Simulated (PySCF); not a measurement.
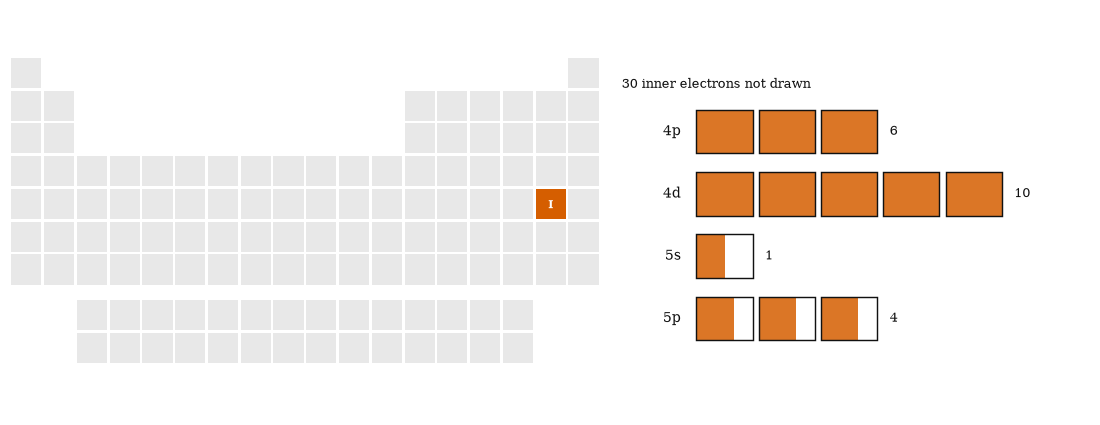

Left, the place of iodine in the periodic table; right, the outer shells of the nominal configuration: a box for each of the 2l + 1 orbitals, shaded by the share of the shell that is filled, with the electron count at the right.

## Run report: I²⁺, atomic calculation

I²⁺, configuration 1s2 2s2 2p6 3s2 3p6 3d10 4s2 4p6 4d10 5s1 5p4, multiplicity 2. Computed at this level: unrestricted BLYP, x2c-TZVPPall plus 1 even-tempered diffuse shell per l, spin-free X2C-1e, Gaussian nucleus (PySCF).

**Log (extracts)**
```
damping factor = 0
level_shift factor = 0
DIIS = <class 'pyscf.scf.diis.CDIIS'>
diis_start_cycle = 1
diis_space = 10
diis_damp = 0
SCF conv_tol = 1e-09
SCF conv_tol_grad = None
number electrons alpha = 26  beta = 25
XC functionals = BLYP
    A. D. Becke.,  Phys. Rev. A 38, 3098 (1988)
    C. Lee, W. Yang, and R. G. Parr.,  Phys. Rev. B 37, 785 (1988)
    B. Miehlich, A. Savin, H. Stoll, and H. Preuss.,  Chem. Phys. Lett. 157, 200 (1989)
cycle= 1 E= -7114.24636742806  delta_E= -0.0168  |g|= 0.0412  |ddm|= 0.332
cycle= 2 E= -7114.24665759605  delta_E= -0.00029  |g|= 0.00833  |ddm|= 0.0854
cycle= 3 E= -7114.24667921166  delta_E= -2.16e-05  |g|= 0.00582  |ddm|= 0.0228
cycle= 4 E= -7114.24668454966  delta_E= -5.34e-06  |g|= 0.000126  |ddm|= 0.00509
cycle= 5 E= -7114.24668455998  delta_E= -1.03e-08  |g|= 1.25e-05  |ddm|= 0.000422
cycle= 6 E= -7114.24668456009  delta_E= -1.09e-10  |g|= 2e-06  |ddm|= 2.9e-05
converged SCF energy = -7114.24668456009  <S^2> = 1.7508109  2S+1 = 2.8290005
```

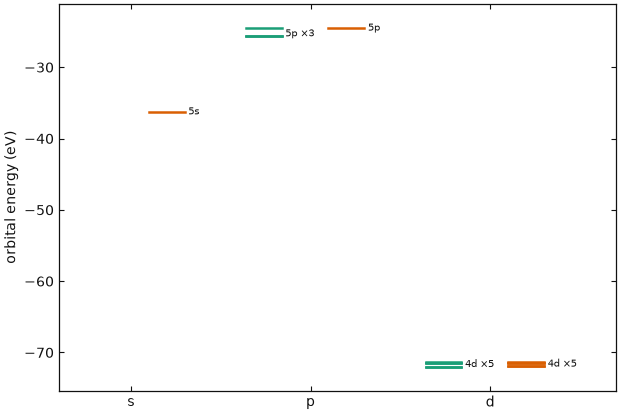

Orbital energies of the mean field, from the top down to −72.0 eV, by angular momentum, α spin at the left of each column and β at the right; ×n counts the orbitals under one label. Empty levels that the record names by l alone aren't drawn. The highest filled orbital is 5p α at −24.5 eV, the lowest empty one s α at −36.9 eV.

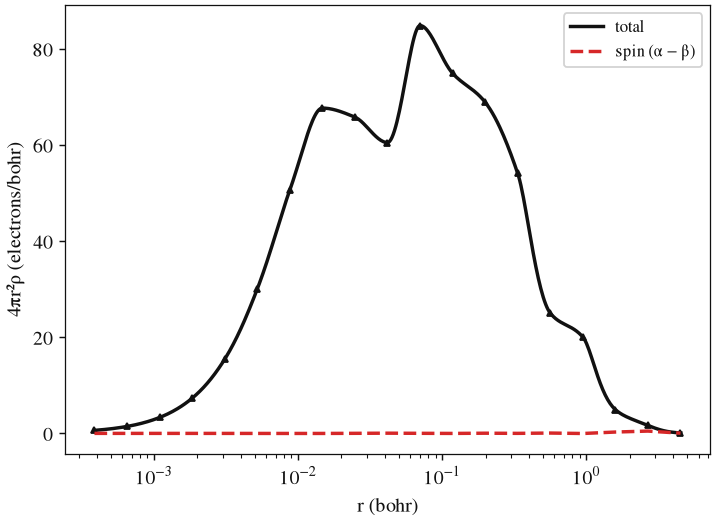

Spherically averaged radial density 4πr²ρ of the mean field and its spin part; markers are the stored points, which are sparse, and the line is a monotone interpolation between them. The largest stored value is 84.9 electrons/bohr at r = 0.070 bohr. Root-mean-square radii of the shells: 3p 0.336, 4s 0.786, 4p 0.844, 4d 0.992, 5s 1.97, 5p 2.34 bohr.

**Input**
```python
from pyscf import gto, scf, dft, mp, cc
import basis_set_exchange as bse
mol = gto.M(atom="I 0 0 0", charge=2, spin=1, symmetry="D2h",
            basis=gto.basis.parse(bse.get_basis("x2c-TZVPPall", elements=["I"], fmt="nwchem", augment_diffuse=1)),
            nucmod="G")
mf = dft.UKS(mol, xc="BLYP").sfx2c1e()
mf.irrep_nelec = {'Ag': (8, 9), 'B1g': (2, 2), 'B2g': (2, 2), 'B3g': (2, 2), 'B1u': (4, 3), 'B2u': (4, 4), 'B3u': (4, 3)}
mf.kernel()
```

The script is an equivalent of what the driver set up; the driver started from orbitals of its own, so the log can be shorter than this script's would be, and it computed the properties (radii, ⟨L²⟩, response) afterwards. It held the occupations shell by shell, which the script's counts by irreducible representation don't always enforce.

**Results in brief**

```tsv
quantity	value
outcome	converged
total energy	−7114.2467 hartree
⟨S²⟩	1.751
⟨L²⟩	2.01
SCF iterations	6
hardware	1 CPU thread, shared host
CPU time	1.2 s (integrals apart)
```

**Notes**

The driver held the occupations shell by shell, and empty s levels lie below the filled 5p. Radii and densities are those of the two-component orbitals, without the picture-change correction, so the innermost s shells come out slightly too small (about 1 % for 1s near Z = 40, more for heavier atoms). This is not the ground configuration of the species. ⟨S²⟩ is 1.75 where a pure state of this multiplicity has 0.75, so the determinant is spin-contaminated.
